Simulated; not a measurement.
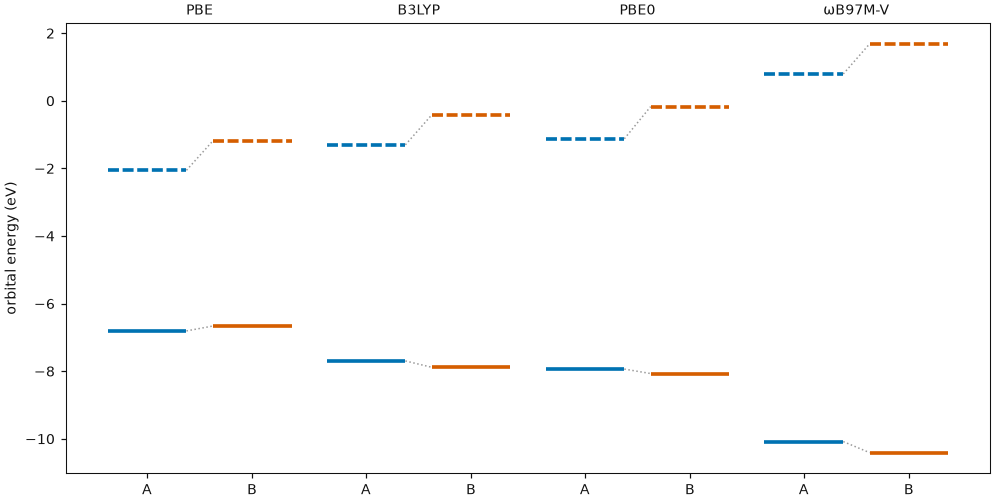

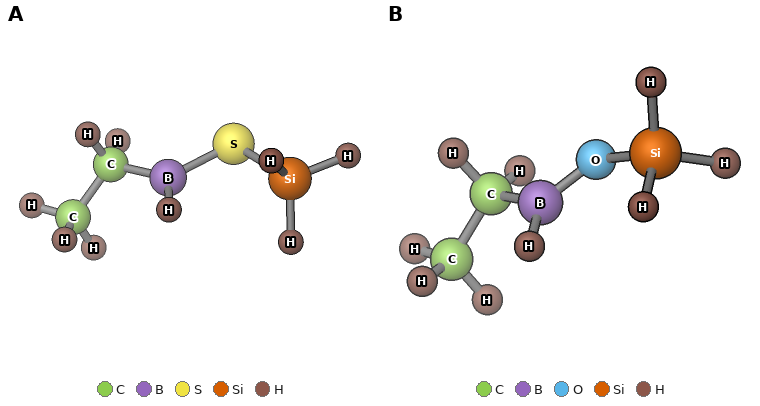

One change: A, C₂H₉BSSi (SMILES CCBS[SiH3]), becomes B, C₂H₉BOSi (SMILES CCBO[SiH3]). SiH₃S (bound through S) on B is replaced by SiH₃O (bound through O). HOMO (solid) and LUMO (dashed) computed in def2-TZVPP at PBE0-D4/def2-TZVP geometries, both minima by their frequencies, gas phase. Empty levels above zero depend strongly on the basis.

> What does the change do to HOMO and LUMO?

PBE: the HOMO rises by 0.14 eV, the LUMO rises by 0.87 eV, and the separation goes from 4.75 to 5.47 eV. B3LYP: the HOMO falls by 0.19 eV, the LUMO rises by 0.88 eV, and the separation goes from 6.39 to 7.46 eV. PBE0: the HOMO falls by 0.13 eV, the LUMO rises by 0.95 eV, and the separation goes from 6.81 to 7.90 eV. ωB97M-V: the HOMO falls by 0.33 eV, the LUMO rises by 0.89 eV, and the separation goes from 10.88 to 12.09 eV.

> Do the functionals agree on the effect?

Not on every direction; the HOMO shift lies between −0.33 and 0.14 eV and the LUMO shift between 0.87 and 0.95 eV, while the separations themselves differ by up to 6.6 eV between functionals.

Caveats: one conformer of each flexible molecule.
